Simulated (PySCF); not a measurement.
**Excited-state calculation of C$_{7}$H$_{12}$GaN**

- system: C$_{7}$H$_{12}$GaN, SMILES C[CH2][GaH2-][n+]1ccccc1
- method: TDDFT CAM-B3LYP/def2-SVPD, vertical, gas phase, core orbitals frozen in the response (PySCF 2.14.0)

The geometry comes from this level: PBE0-D3(BJ)/def2-SVP. It belongs to a series of runs on one base structure; here: constitutional isomer.

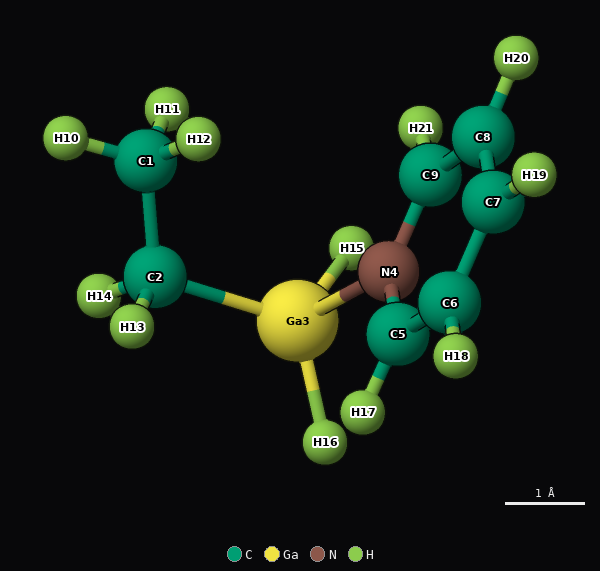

*The input geometry (ball-and-stick view, seen at a tilt; atoms are numbered from 1 in the order of the input). Sticks mark near contacts.*

Bond lengths as drawn: C–C 1.39 to 1.52 Å, C–Ga 2.00 Å, C–H 1.09 to 1.10 Å, C–N 1.34 Å, Ga–H 1.59 Å and Ga–N 2.13 Å.

Input
```
{"job": {"kind": "uv", "xc": "CAM-B3LYP", "basis": "def2-SVPD", "ip": true}, "charge": 0, "multiplicity": 1}
C     -2.285804     0.524111     0.664730
C     -2.137878    -0.967292     0.385116
Ga    -1.027647    -1.412184    -1.217349
N      0.768586    -0.396338    -0.682792
C      1.661138    -0.994353     0.111067
C      2.796120    -0.337291     0.571315
C      3.004184     0.986121     0.188723
C      2.070409     1.602374    -0.640653
C      0.962795     0.871656    -1.055946
H     -2.932134     0.737614     1.534419
H     -2.721733     1.057503    -0.196769
H     -1.313224     1.002924     0.873949
H     -1.720338    -1.485783     1.266648
H     -3.132978    -1.419660     0.224858
H     -1.348011    -0.606734    -2.550828
H     -0.444801    -2.885335    -1.328852
H      1.448266    -2.034341     0.374317
H      3.502802    -0.860189     1.217717
H      3.886478     1.531263     0.532573
H      2.193449     2.636562    -0.966343
H      0.199307     1.299037    -1.711566
```

The first line tells a small driver script what to run in PySCF; the rest is the geometry in Å.

Launch command:
```bash
OMP_NUM_THREADS=1 python <driver script> task.json out
```

Log
```
coarse grid: 78464 points
cycle   1  E = -2252.9712808147  dE =  7.121e-01  |g| = 5.595e-01  |ddm| = 1.215e+01
cycle   2  E = -2252.9832759441  dE = -1.200e-02  |g| = 5.764e-01  |ddm| = 1.902e+00
cycle   3  E = -2253.0312142543  dE = -4.794e-02  |g| = 4.414e-02  |ddm| = 8.578e-01
cycle   4  E = -2253.0315720478  dE = -3.578e-04  |g| = 1.635e-02  |ddm| = 1.920e-01
cycle   5  E = -2253.0316250019  dE = -5.295e-05  |g| = 5.488e-03  |ddm| = 4.340e-02
cycle   6  E = -2253.0316319981  dE = -6.996e-06  |g| = 8.132e-04  |ddm| = 1.185e-02
final grid: 167208 points
cycle   7  E = -2253.0316690592  dE = -2.387e-07  |g| = 7.013e-04  |ddm| = 1.264e-02
cycle   8  E = -2253.0316690162  dE =  4.297e-08  |g| = 8.739e-04  |ddm| = 3.812e-03
cycle   9  E = -2253.0316692027  dE = -1.865e-07  |g| = 1.113e-04  |ddm| = 1.918e-03
cycle  10  E = -2253.0316692061  dE = -3.351e-09  |g| = 4.885e-05  |ddm| = 2.709e-04
cycle  11  E = -2253.0316692070  dE = -9.236e-10  |g| = 1.453e-05  |ddm| = 2.080e-04
```

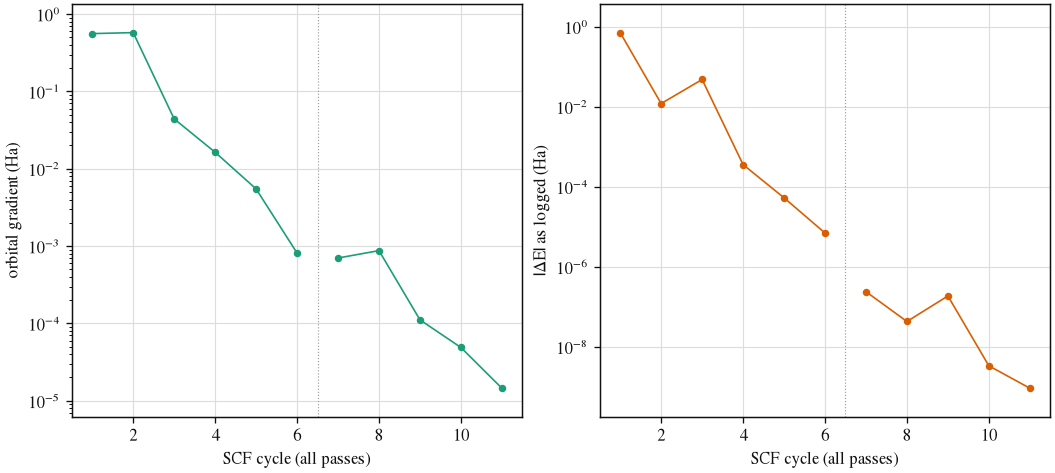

*Convergence of the self-consistent field: orbital gradient and size of the energy change against the SCF cycle. The dotted line marks the change from a coarse to the final integration grid.*

The first 6 cycles use a coarse grid, the final grid takes over at cycle 7, and the field converges after 11 cycles in all.

```
converged SCF energy = -2253.0316692070

Static polarisability (au): isotropic 120.149, principal 99.370 121.629 139.450

Singlet excitations
state   eV       nm        f      main configurations
  1   4.6084    269.0   0.04462   H->L 0.98
  2   5.1653    240.0   0.00304   H->L+1 0.88, H-2->L 0.08
  3   5.2636    235.6   0.00024   H-1->L 0.97
  4   5.6210    220.6   0.05201   H-2->L 0.70, H-5->L+1 0.13, H->L+1 0.11
  5   5.7694    214.9   0.00403   H-3->L 0.77
  6   5.9286    209.1   0.00679   H-1->L+1 0.99
  7   6.3692    194.7   0.02039   H->L+2 0.44, H->L+5 0.36
  8   6.3928    193.9   0.00163   H-3->L+1 0.73, H-4->L+1 0.08
  9   6.4719    191.6   0.02993   H->L+3 0.57, H->L+2 0.15, H->L+5 0.12
 10   6.4867    191.1   0.01026   H-2->L+1 0.54, H-5->L 0.34

Triplet excitations (Tamm-Dancoff, eV): 4.1688 4.4341 4.5757 5.0714
Vertical ionisation energy (delta-SCF) = 8.4480 eV
Vertical electron affinity (delta-SCF) = 0.2636 eV
```

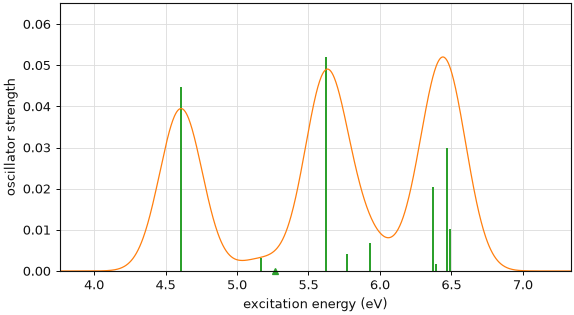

*Computed excitations as sticks (degenerate states added up, dark ones marked on the axis), with a Gaussian envelope of 0.35 eV full width at half maximum, scaled to the tallest.*

Of the 10 states the lowest lies at 4.61 eV (f = 0.045); the strongest line is at 5.62 eV, or 221 nm (f = 0.052).

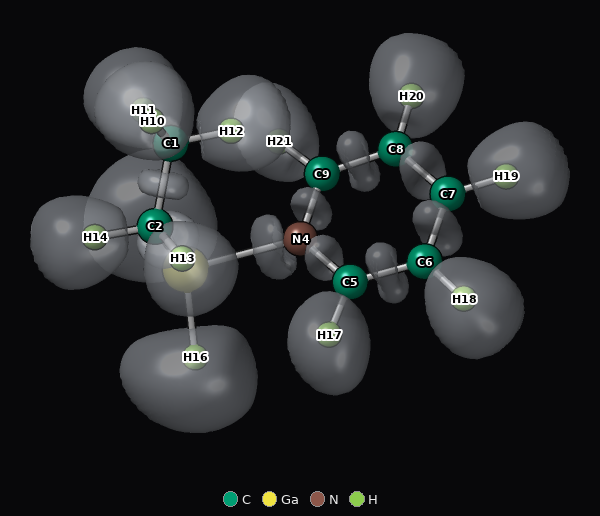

*Isosurface of the ELF at 0.8 (grey), seen at a tilt. Core shells and regions of very low density are left out.*

The ELF exceeds this value in five regions between bonded C–C atoms (shared pairs), two regions between bonded C–N atoms (shared pairs), twelve regions around hydrogen nuclei, one lobe of the valence shell of C pointing towards Ga and one lobe of the valence shell of N pointing towards Ga. Values along some short contacts: C–C (1.39 Å): the ELF peaks at about 0.95 between the atoms, which marks a shared electron pair.

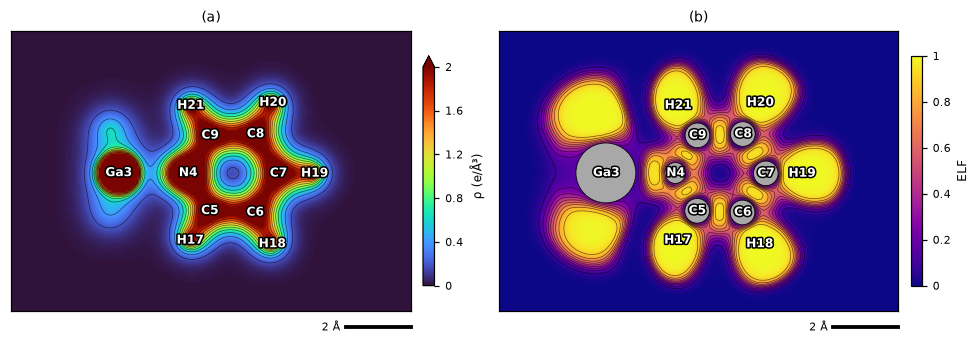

*(a) electron density; (b) electron localisation function on the plane of atoms N4, C5 and H17. Grey discs, where drawn, cover atomic cores.*

Ga–N (2.13 Å): ρ at the midpoint is about 0.46 e/Å³; the ELF peaks at about 0.95 in the valence shell of N, 0.7 Å from its nucleus, and is about 0.30 at the midpoint.

Results in brief

```csv
quantity,value
outcome,converged
total energy,−2253.031669 hartree
HOMO,−7.79 eV
LUMO,−0.87 eV
dipole moment,6.34 D
mean polarisability,120.15 a.u.
vertical ionisation energy,8.45 eV
vertical electron affinity,0.26 eV
lowest singlet excitation,4.61 eV
hardware,"1 CPU thread, shared host"
wall time,12 min
peak memory,1.7 GiB
```

Remarks

Spin–orbit coupling is left out, which matters for the heavy atoms.

Hardware: one thread of Arm Neoverse N1. The machine was shared with other jobs.
